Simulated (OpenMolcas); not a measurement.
# C2H6O (SMILES COC) at CPF/pcseg-0

What is the energy difference between two shapes of C2H6O at CPF/pcseg-0? 

The calculation is run with OpenMolcas 26.06.

9 further runs of the same task are left out: 9 set aside as unsound or not needed.

## Step 1: The molecule

The species is C2H6O (9 atoms), meant as a singlet with charge 0. As SMILES, `COC`. Geometry: relaxed at GFN2-xTB.

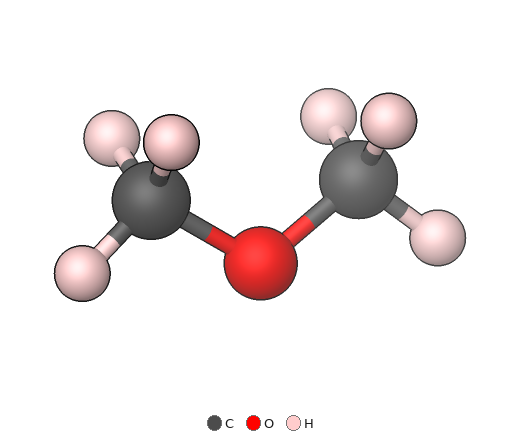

Viewed from a chosen angle; carbon dark grey, oxygen red, hydrogen pink.

## Step 2: The energy at CPF/pcseg-0

struct.xyz reads:

```xyz
9

C     -0.420350     0.881310    -0.645970
O      0.556900    -0.124840    -0.586930
C      0.478710    -0.894170     0.584410
H     -1.431700     0.455880    -0.620160
H     -0.272100     1.406420    -1.587180
H     -0.316270     1.587960     0.187470
H     -0.490980    -1.402430     0.663670
H      1.272810    -1.635750     0.525690
H      0.622970    -0.274380     1.479000
```

calc.inp reads:

```
* C2H6O CPF
>>> EXPORT MOLCAS_PRINT=2

&GATEWAY
  BasLib = $CurrDir
  Coord = struct.xyz
  Basis = pcseg-0
  Group = NoSym

&SEWARD

&SCF
  PrOrbitals = 0

&MOTRA
  Frozen = 3

&GUGA
  Electrons = 20
  Spin = 1
  Inactive = 10
  Active = 0
  CIAll = 1

&CPF
  CPF
```

The basis set pcseg-0 is read from a file made from the Basis Set Exchange's data (not shown).

Launch:

```sh
$ export MOLCAS_MEM=1860
$ pymolcas calc.inp > calc.log
```

The log of the run:

```text
--- Start Module: gateway ---
[...]
--- Stop Module: gateway /rc=_RC_ALL_IS_WELL_ ---
[...]
      Basis functions           39
[...]
       Convergence after  10 Iterations
[...]
::    Total SCF energy                               -153.6067649956
[...]
      Total spin, S                                     0.0000000000
[...]
      *** WARNING: Default frozen orbitals is overwritten by user input.
      *** Default values:   3
[...]
--- Start Module: guga ---
[...]
--- Stop Module: guga /rc=_RC_ALL_IS_WELL_ ---
--- Start Module: cpf ---
[...]
      Active orbitals                            0       0
[...]
      Spin quantum number                      0.0
[...]
     FINAL CPF ENERGY         -153.94186484
     FINAL CORRELATION ENERGY   -0.33509985  REFERENCE ENERGY    -153.60676500
[...]
      Total electronic charge=   26.000000
      Total            charge=    0.000000
[...]
      Dipole Moment (debye):
      Origin of the operator (angstrom)=    0.1952   -0.0437   -0.2057
                   X= -1.1624E+00               Y=  2.6040E-01               Z=  1.2229E+00           Total=  1.7072E+00
      Quadrupole Moment (debye*angstrom):
[...]
--- Stop Module: cpf /rc=_RC_ALL_IS_WELL_ ---
[...]
```

Wall time 2.5 s (1 thread of Intel Xeon Platinum 8488C (Sapphire Rapids), shared host); peak memory 0.37 GiB.

## Step 3: The distorted shape

struct.xyz reads:

```xyz
9

C     -0.376212     1.017771    -0.614226
O      0.579110    -0.160918    -0.631106
C      0.517238    -0.771216     0.588687
H     -1.403562     0.491732    -0.704092
H     -0.289018     1.355727    -1.554961
H     -0.359588     1.703756     0.125290
H     -0.543720    -1.376018     0.674588
H      1.360425    -1.599857     0.526763
H      0.729144    -0.330764     1.395164
```

calc.inp reads:

```
* C2H6O CPF

&GATEWAY
 BasLib = $CurrDir
 Coord = struct.xyz
 Basis = pcseg-0
 Group = NoSym

&SEWARD

&SCF
 PrOrbitals = 0

&MOTRA
 Frozen = 3

&GUGA
 Electrons = 20
 Spin = 1
 Inactive = 10
 Active = 0
 CIAll = 1

&CPF
 CPF
```

The basis set pcseg-0 is read from a file made from the Basis Set Exchange's data (not shown).

Launch:

```sh
$ export MOLCAS_MEM=1860
$ pymolcas calc.inp > calc.log
```

The log of the run:

```text
--- Start Module: gateway ---
[...]
--- Stop Module: gateway /rc=_RC_ALL_IS_WELL_ ---
[...]
      Basis functions           39
[...]
       Convergence after  11 Iterations
[...]
::    Total SCF energy                               -153.5389341770
[...]
      Total spin, S                                     0.0000000000
[...]
      *** WARNING: Default frozen orbitals is overwritten by user input.
      *** Default values:   3
[...]
--- Start Module: guga ---
[...]
--- Stop Module: guga /rc=_RC_ALL_IS_WELL_ ---
--- Start Module: cpf ---
[...]
      Active orbitals                            0       0
[...]
      Spin quantum number                      0.0
[...]
     FINAL CPF ENERGY         -153.87874324
     FINAL CORRELATION ENERGY   -0.33980906  REFERENCE ENERGY    -153.53893418
[...]
      Total electronic charge=   26.000000
      Total            charge=    0.000000
[...]
      Dipole Moment (debye):
      Origin of the operator (angstrom)=    0.2269    0.0137   -0.2158
                   X= -1.0124E+00               Y=  1.0073E+00               Z=  1.2644E+00           Total=  1.9074E+00
      Quadrupole Moment (debye*angstrom):
[...]
--- Stop Module: cpf /rc=_RC_ALL_IS_WELL_ ---
[...]
```

It took 2.5 s on 1 thread of Intel Xeon Platinum 8488C (Sapphire Rapids), shared host; peak memory 0.37 GiB.

## Step 4: Outcome

Level: CPF/pcseg-0, 3 core orbitals frozen.

| quantity | value |
| --- | --- |
| first shape: total energy | -153.94186 Eh |
| first shape: dipole moment (mean-field density) | 2.05 D |
| first shape: HOMO energy (Hartree–Fock orbitals) | -11.39 eV |
| first shape: LUMO energy (Hartree–Fock orbitals) | 5.40 eV |
| first shape: HOMO–LUMO gap (Hartree–Fock orbitals) | 16.79 eV |
| first shape: correlation energy (3 core orbitals frozen) | -335.1 mEh |
| distorted shape: total energy | -153.87874 Eh |
| distorted shape: dipole moment (mean-field density) | 2.32 D |
| distorted shape: HOMO energy (Hartree–Fock orbitals) | -11.32 eV |
| distorted shape: LUMO energy (Hartree–Fock orbitals) | 5.37 eV |
| distorted shape: HOMO–LUMO gap (Hartree–Fock orbitals) | 16.69 eV |
| distorted shape: correlation energy (3 core orbitals frozen) | -339.8 mEh |
| energy change with the atoms displaced | 1.718 eV |

With the atoms displaced the energy rises by 1.72 eV (166 kJ/mol). The first shape isn't relaxed at this level, so the change isn't measured from a minimum. Mulliken charges (distorted shape) of the mean-field density run from -0.78 on O2 to +0.24 on H5.
